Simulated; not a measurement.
This input was run:

```
crystal:
  lattice:
    - [1.7138991336, 0.9662257502, 5.6870624058]
    - [-1.7542461764, 1.0361088782, 5.6870624058]
    - [0.0403470428, -2.0023346283, 5.6870624058]
  atoms:
    - { symbol: P, position: [0.0028672325, 0.0013345271, 0.0025272052] }
    - { symbol: Sb, position: [0.494964552, 0.503020134, 0.4993804067] }
    - { symbol: B, position: [0.6332494777, 0.6334957079, 0.6326944065] }
    - { symbol: B, position: [0.1189187379, 0.112149631, 0.1153979816] }
kpoints:
  mp_grid: { grid: [6, 6, 6] }
  band_path:
    path:
      - [0.0, 0.0, 0.0]
      - [-0.5, -0.5, -0.5]
      - [-0.5, -0.1873274164, -0.8126725836]
      - [-0.1873274164, 0.1873274164, -0.5]
      - [0.0, 0.0, -0.5]
      - [0.0, 0.3436637082, -0.3436637082]
      - [-0.3436637082, 0.0, -0.6563362918]
      - [-0.5, 0.0, -0.5]
      - [0.25, -0.375, -0.375]
    npoints: 1
hamiltonian:
  xc: hse06
scf:
  occupations: { method: fermi_dirac, width: 0.02 }
  n_extra_bands: 5
output:
  forces: true
  stress: true
  eigenvalues: true
```

Predict the main features of the density of states.

There is a gap; over the k points computed it is 0.62 eV (indirect; the smallest direct gap is 1.94 eV). The upper group of valence states starts about 10.2 eV under the valence-band top, with a gap beneath it; it holds about 12 electrons a cell.

Spin-orbit coupling is left out, which matters for Sb.

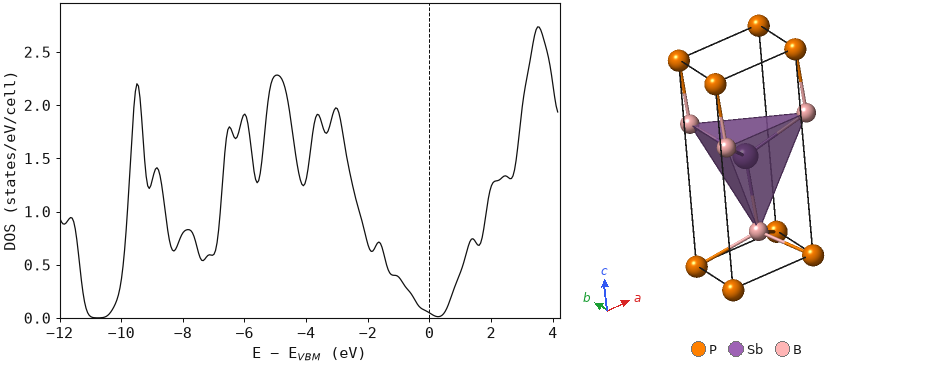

Density of states, beside the structure. Energies are counted from the top of the valence band. The curve is built from the levels of the k mesh with Gaussians 0.4 eV wide, which also blur the band edges.

Run time: the HSE06 single point behind this (4 atoms in its input) needed 2.9 min of wall time on 4 threads (processor not recorded). The program was a development build.
